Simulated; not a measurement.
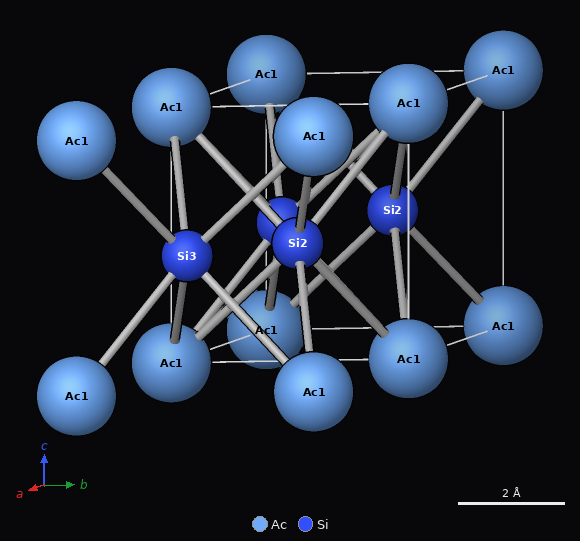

This is the input geometry for a relaxation of solid AcSi₂ (built on the AlB2 type) (coarse preliminary run). A ball-and-stick model of the cell of the calculation, repeated 2 × 1 × 1 with one cell outlined, seen slightly off an axis.

Theory: DFT PBE, scalar-relativistic, plane waves, PAW.

Input file:
```yaml
crystal:
  lattice:
    - [4.5410554766, 0.0, 0.0]
    - [-2.2705277383, 3.9326694027, 0.0]
    - [0.0, 0.0, 4.9168825969]
  atoms:
    - { symbol: Ac, position: [0.0, 0.0, 0.0] }
    - { symbol: Si, position: [0.3333333333, 0.6666666667, 0.5] }
    - { symbol: Si, position: [0.6666666667, 0.3333333333, 0.5] }
basis:
  ecutwfc: 600
  ecutrho_ratio: 5
kpoints:
  mp_grid: { grid: [6, 6, 4] }
hamiltonian:
  xc: pbe
scf:
  occupations: { method: gaussian, width: 0.05 }
output:
  forces: true
  stress: true
  eigenvalues: true
relax:
  f_tol: 0.04
  max_steps: 40
  cell: { stress_tol: 0.4, fix: [volume] }
```

Run as
```bash
dft run input.yaml --threads 2 --pin off --max-ram 3072MiB --backend cpu --events-out ev --progress --plain --runs-dir out
```

Where does the relaxation end?

Answer. Over 1 accepted move (2 points after the start) the energy falls by 1.8 meV per cell of the calculation. All forces vanish by symmetry, so only the cell relaxes. Pressure: −9.63 GPa at the start and −9.62 GPa at the end. At 1 point the geometry stayed and the basis and grid were re-selected for the new cell (energy shift of less than 0.05 meV per cell of the calculation at most each time). No atom moves by more than 0.005 Å relative to the cell. The drawn cell changes at constant volume: a = b 4.541 → 4.558 Å (+0.4 %), c 4.917 → 4.880 Å (−0.7 %). Near-neighbour distances that change, for instance: Ac1–Si2 3.594 → 3.589 Å. The space group stays P6/mmm (No. 191). Cost: 4.7 s on 2 threads of Intel(R) Xeon(R) 6975P-C (Granite Rapids), on a shared host, peak memory 0.62 GiB.

History of the run:

```json
{"step": "0", "E − E(0), meV/atom": "0.00", "pressure, GPa": "-9.63", "note": ""}
{"step": "1", "E − E(0), meV/atom": "-0.60", "pressure, GPa": "-9.62", "note": ""}
{"step": "2", "E − E(0), meV/atom": "-0.60", "pressure, GPa": "-9.62", "note": "same geometry, new basis"}
```

The structure at the end:

```
CELL_PARAMETERS angstrom
4.55803 0.00000 0.00000
-2.27902 3.94737 0.00000
0.00000 0.00000 4.88032
ATOMIC_POSITIONS crystal
Ac 0.00000 0.00000 0.00000
Si 0.33333 0.66667 0.50000
Si 0.66667 0.33333 0.50000
```
